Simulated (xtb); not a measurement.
**C₂H₈P₂Si: energy and gradient calculation**

- system: C₂H₈P₂Si, SMILES C=C[SiH](P)P
- method: GFN1-xTB (xtb 6.7.1)

The geometry comes from this level: GFN2-xTB.

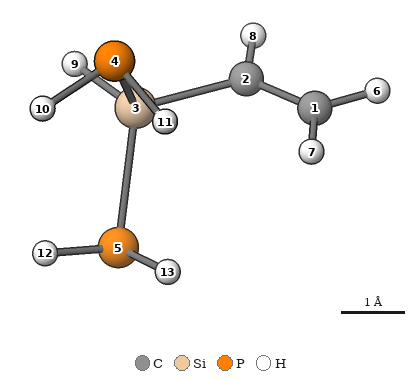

The input geometry (ball-and-stick view, seen at a tilt; atoms are numbered from 1 in the order of the input). Bond lengths as drawn: C–C 1.32 Å, C–H 1.08 Å, C–Si 1.89 Å, H–P 1.39 Å, H–Si 1.47 Å and P–Si 2.27 Å.

## Input (start.xyz)
```
13
C2H8P2Si
C     -0.88206     0.88388     1.77956
C     -1.31620     0.80445     0.53223
Si    -0.36223    -0.02528    -0.87274
P     -0.15872    -2.22699    -0.37328
P      1.56525     1.12616    -1.18890
H     -1.44730     1.36505     2.56280
H      0.06753     0.46780     2.07970
H     -2.27440     1.24057     0.28484
H     -1.12974     0.06504    -2.12448
H      0.82660    -2.46816    -1.31828
H      0.77805    -2.03661     0.62977
H      2.16254     0.14068    -1.95942
H      2.17068     0.66341    -0.03181
```

## File xtb.inp
```
$chrg 0
$spin 0
$end
```

Launched with:
```bash
xtb start.xyz --grad -I xtb.inp --gfn 1 | tee xtb.out
```

## Log
```
* xtb version 6.7.1
   ID    Z sym.   atoms
    1    6 C      1, 2
    2   14 Si     3
    3   15 P      4, 5
    4    1 H      6-13

           -------------------------------------------------
          |                Calculation Setup                |
           -------------------------------------------------

          program call               : xtb start.xyz --grad -I xtb.inp --gfn 1
          coordinate file            : start.xyz
          omp threads                :                     1

           -------------------------------------------------
          |                 G F N 1 - x T B                 |
           -------------------------------------------------

      * Hamiltonian:
        H0-scaling (s, p, d)           1.850000    2.250000    2.000000
        zeta-weighting                 0.000000
      * Dispersion:
        s8                             2.400000
        a1                             0.630000
        a2                             5.000000
        s9                             0.000000
      * Repulsion:
        kExp                           1.500000
        rExp                           1.000000
      * Coulomb:
        alpha                          2.000000
        third order                    atomic
        anisotropic                    false
      * Halogen bond correction:
        rad-scale                      1.300000
        damping                        0.440000

          ...................................................
          :                      SETUP                      :
          :.................................................:
          :  # basis functions                  54          :
          :  # atomic orbitals                  51          :
          :  # shells                           29          :
          :  # electrons                        30          :
          :  # halogen bonds                     0          :
          :  max. iterations                   250          :
          :  Hamiltonian                  GFN1-xTB          :
          :  restarted?                      false          :
          :  GBSA solvation                  false          :
          :  PC potential                    false          :
          :  electronic temp.          300.0000000     K    :
          :  accuracy                    1.0000000          :
          :  -> integral cutoff          0.2500000E+02      :
          :  -> integral neglect         0.1000000E-07      :
          :  -> SCF convergence          0.1000000E-05 Eh   :
          :  -> wf. convergence          0.2000000E-04 e    :
          :  Broyden damping             0.4000000          :
          :  net charge                          0          :
          :  unpaired electrons                  0          :
          ...................................................

 iter      E             dE          RMSdq      gap      omega  full diag
   1    -15.7420594 -0.157421E+02  0.629E+00    3.18       0.0  T
   2    -15.7920562 -0.499969E-01  0.395E+00    3.72       1.0  T
   3    -15.7742179  0.178383E-01  0.180E+00    2.52       1.0  T
   4    -15.8059488 -0.317309E-01  0.269E-01    3.17       1.0  T
   5    -15.8069230 -0.974193E-03  0.562E-02    3.18       1.0  T
   6    -15.8069600 -0.369874E-04  0.134E-02    3.17       2.1  T
   7    -15.8069617 -0.167658E-05  0.361E-03    3.17       7.7  T
   8    -15.8069617 -0.411932E-07  0.117E-03    3.17      23.8  T
   9    -15.8069617 -0.169331E-08  0.314E-04    3.17      88.2  T
  10    -15.8069617 -0.115667E-08  0.161E-04    3.17     172.4  T
  11    -15.8069617 -0.134447E-09  0.752E-05    3.17     368.8  T

   *** convergence criteria satisfied after 11 iterations ***

         #    Occupation            Energy/Eh            Energy/eV
      -------------------------------------------------------------
         1        2.0000           -0.7320434             -19.9199
       ...           ...                  ...                  ...
         9        2.0000           -0.4934099             -13.4264
        10        2.0000           -0.4639679             -12.6252
        11        2.0000           -0.4614197             -12.5559
        12        2.0000           -0.4440548             -12.0833
        13        2.0000           -0.4407890             -11.9945
        14        2.0000           -0.4101386             -11.1604
        15        2.0000           -0.3796211             -10.3300 (HOMO)
        16                         -0.2631589              -7.1609 (LUMO)
        17                         -0.1975777              -5.3764
        18                         -0.1905909              -5.1862
        19                         -0.1856173              -5.0509
        20                         -0.1517597              -4.1296
       ...                                ...                  ...
        51                          1.4642292              39.8437
      -------------------------------------------------------------
                  HL-Gap            0.1164622 Eh            3.1691 eV
             Fermi-level           -0.3213900 Eh           -8.7455 eV

 SCC (total)                   0 d,  0 h,  0 min,  0.012 sec
 SCC setup                      ...        0 min,  0.000 sec (  0.599%)
 Dispersion                     ...        0 min,  0.000 sec (  0.239%)
 classical contributions        ...        0 min,  0.000 sec (  0.114%)
 integral evaluation            ...        0 min,  0.003 sec ( 24.538%)
 iterations                     ...        0 min,  0.003 sec ( 27.134%)
 molecular gradient             ...        0 min,  0.005 sec ( 46.250%)
 printout                       ...        0 min,  0.000 sec (  1.070%)

         :::::::::::::::::::::::::::::::::::::::::::::::::::::
         ::                     SUMMARY                     ::
         :::::::::::::::::::::::::::::::::::::::::::::::::::::
         :: total energy             -15.634980384683 Eh    ::
         :: gradient norm              0.036738989903 Eh/a0 ::
         :: HOMO-LUMO gap              3.169096634073 eV    ::
         ::.................................................::
         :: SCC energy               -15.806961714292 Eh    ::
         :: -> electrostatic           0.001905334629 Eh    ::
         :: repulsion energy           0.178513247338 Eh    ::
         :: dispersion energy         -0.006531917729 Eh    ::
         :: halogen bond corr.         0.000000000000 Eh    ::
         :: add. restraining           0.000000000000 Eh    ::
         :: total charge               0.000000000000 e     ::
         :::::::::::::::::::::::::::::::::::::::::::::::::::::

           -------------------------------------------------
          |                Property Printout                |
           -------------------------------------------------

    * Orbital Energies and Occupations

         #    Occupation            Energy/Eh            Energy/eV
      -------------------------------------------------------------
         1        2.0000           -0.7320434             -19.9199
       ...           ...                  ...                  ...
         3        2.0000           -0.6363463             -17.3159
         4        2.0000           -0.6001035             -16.3296
         5        2.0000           -0.5706040             -15.5269
         6        2.0000           -0.5380261             -14.6404
         7        2.0000           -0.5012599             -13.6400
         8        2.0000           -0.4951127             -13.4727
         9        2.0000           -0.4934099             -13.4264
        10        2.0000           -0.4639679             -12.6252
        11        2.0000           -0.4614197             -12.5559
        12        2.0000           -0.4440548             -12.0833
        13        2.0000           -0.4407890             -11.9945
        14        2.0000           -0.4101386             -11.1604
        15        2.0000           -0.3796211             -10.3300 (HOMO)
        16                         -0.2631589              -7.1609 (LUMO)
        17                         -0.1975777              -5.3764
        18                         -0.1905909              -5.1862
        19                         -0.1856173              -5.0509
        20                         -0.1517597              -4.1296
        21                         -0.1395046              -3.7961
        22                         -0.1359897              -3.7005
        23                         -0.1157282              -3.1491
        24                         -0.1013058              -2.7567
        25                         -0.0936888              -2.5494
        26                         -0.0696501              -1.8953
       ...                                ...                  ...
        51                          1.4642292              39.8437
      -------------------------------------------------------------
                  HL-Gap            0.1164622 Eh            3.1691 eV
             Fermi-level           -0.3213900 Eh           -8.7455 eV

  Mulliken/CM5 charges         n(s)   n(p)   n(d)
     1C    -0.03285 -0.13182   1.048  2.984  0.000
     2C    -0.11575 -0.13749   1.081  3.035  0.000
     3Si    0.16240  0.01514   1.283  1.879  0.676
     4P    -0.07583 -0.24841   1.742  3.287  0.046
     5P    -0.07588 -0.24851   1.742  3.288  0.046
     6H     0.02486  0.07802   0.975  0.000  0.000
     7H     0.02196  0.07731   0.978  0.000  0.000
     8H     0.03735  0.09599   0.963  0.000  0.000
     9H    -0.07169  0.01427   1.072  0.000  0.000
    10H     0.03046  0.12032   0.970  0.000  0.000
    11H     0.03218  0.12233   0.968  0.000  0.000
    12H     0.03061  0.12049   0.969  0.000  0.000
    13H     0.03218  0.12236   0.968  0.000  0.000

Wiberg/Mayer (AO) data.
largest (>0.10) Wiberg bond orders for each atom

 ---------------------------------------------------------------------------
     #   Z sym  total        # sym  WBO       # sym  WBO       # sym  WBO
 ---------------------------------------------------------------------------
     1   6 C    3.997 --     2 C    1.910     6 H    0.976     7 H    0.976
                             3 Si   0.102
     2   6 C    3.960 --     1 C    1.910     3 Si   1.021     8 H    0.948
     3  14 Si   4.555 --     4 P    1.118     5 P    1.118     2 C    1.021
                             9 H    0.918     1 C    0.102
     4  15 P    3.138 --     3 Si   1.118    10 H    0.941    11 H    0.937
     5  15 P    3.138 --     3 Si   1.118    12 H    0.941    13 H    0.937
     6   1 H    1.008 --     1 C    0.976
     7   1 H    1.008 --     1 C    0.976
     8   1 H    1.005 --     2 C    0.948
     9   1 H    0.992 --     3 Si   0.918
    10   1 H    1.007 --     4 P    0.941
    11   1 H    1.007 --     4 P    0.937
    12   1 H    1.007 --     5 P    0.941
    13   1 H    1.007 --     5 P    0.937
 ---------------------------------------------------------------------------

Topologies differ in total number of bonds
Writing topology from bond orders to xtbtopo.mol

 dipole moment from electron density (au)
     X       Y       Z
   0.3674  -0.1252   0.2532  total (Debye):    1.178

           -------------------------------------------------
          | TOTAL ENERGY              -15.634980384683 Eh   |
          | GRADIENT NORM               0.036738989903 Eh/α |
          | HOMO-LUMO GAP               3.169096634073 eV   |
           -------------------------------------------------

------------------------------------------------------------------------
------------------------------------------------------------------------
 total:
 *  cpu-time:     0 d,  0 h,  0 min,  0.018 sec
 * ratio c/w:     1.000 speedup
 SCF:
 *  cpu-time:     0 d,  0 h,  0 min,  0.012 sec
 * ratio c/w:     1.000 speedup
```

## Standard error
```
normal termination of xtb
```

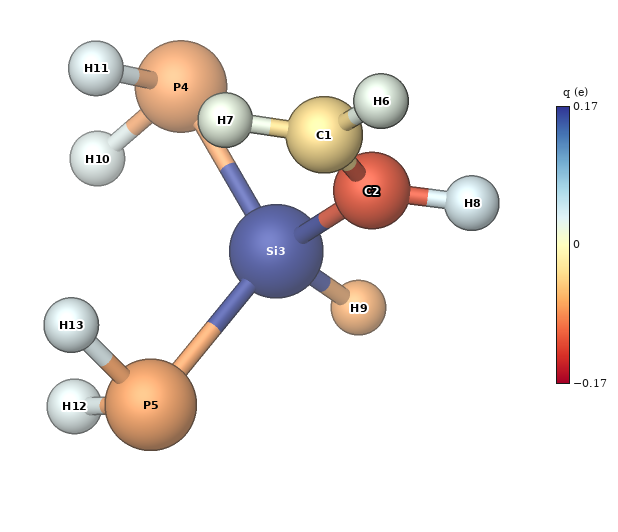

Mulliken charges, as the colour of each atom (ball-and-stick view, seen at a tilt; atoms are numbered from 1 in the order of the input). By element: C −0.12 to −0.03, Si +0.16, P −0.08 and H −0.07 to +0.04 e.

## Results in brief

```tsv
quantity	value
outcome	converged
electrons treated	30
total energy	−15.634980 hartree
dispersion energy	−0.006532 hartree
basis functions	54
largest force	1.109 eV/Å
HOMO	−10.33 eV
LUMO	−7.16 eV
dipole moment	1.18 D
hardware	1 thread of Intel Xeon (Granite Rapids), 128 GiB of memory available, shared host
peak memory	0.068 GiB
```
